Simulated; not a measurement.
# C₂H₄ on one face of a Mg slab

A Mg(0001) slab of 4 atomic planes with 0.25 of a monolayer of C₂H₄ on its upper face alone (a = 3.190 Å in the plane for the 1 × 1 cell; the run's own cell, to which the k-points belong, is 2 × 2). Each panel weighs the states by their share in the outer region on that side and the vacuum beyond, unfolded onto the zone of the 1 × 1 surface cell. Computed with PBE (a plane-wave cutoff of 420 eV and 6 × 6 × 1 k-points). Zero is the Fermi level.

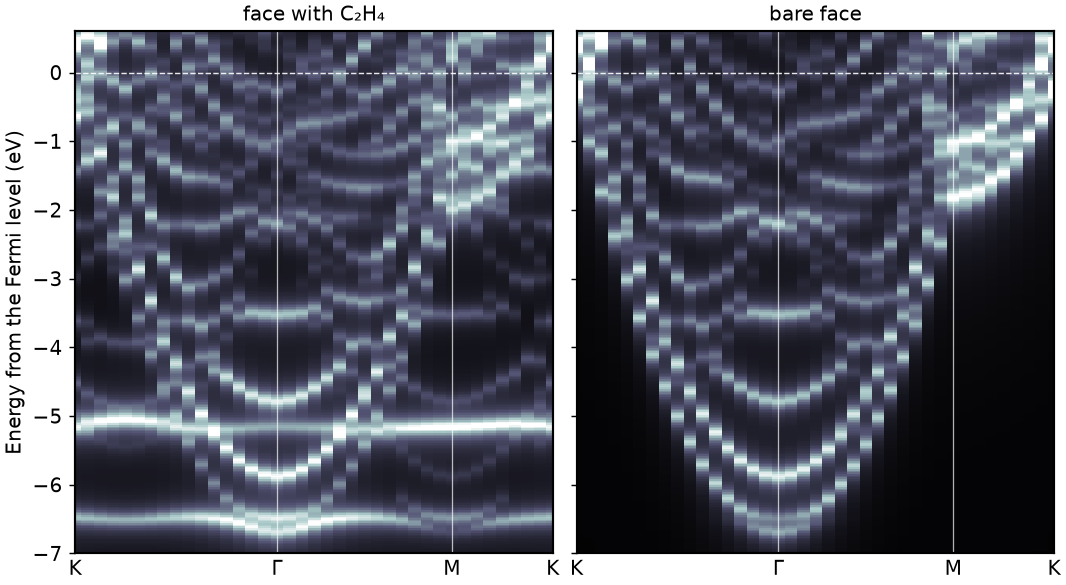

Some levels keep to one side. These, for example, have over 60 % of the weight in the outer layers of one face and under 10 % in those of the other:

| held by | point | energy (eV) | share there (%) | share at the other face (%) |
| --- | --- | --- | --- | --- |
| face with C₂H₄ | K | −6.48 | 100 | 0 |
| face with C₂H₄ | K | −5.16 | 100 | 0 |
| face with C₂H₄ | K | −0.64 | 68 | 5 |
| bare face | K | 0.38 | 78 | 7 |

The region with C₂H₄ holds one atomic plane of Mg and that of the other face two, so Mg's own bands carry less weight in the former. For comparison, half of the levels shown have more than 32 % of their weight in the outer layers with C₂H₄ and more than 38 % in those of the other face. In so thin a slab bulk bands appear as separate lines too, which reach both faces. For this picture levels are drawn 160 meV wide (full width at half height); bright means much weight. Each panel has its own colour scale. Spin–orbit coupling is left out.

The run (SCF, states at listed k-points and DOS, PBE, Mg8H2C, 22 atoms, k-mesh 6×6×1, cutoff 420 eV) took 56 s on 8 threads of Intel Xeon at 2.60GHz (Ice Lake), shared host.
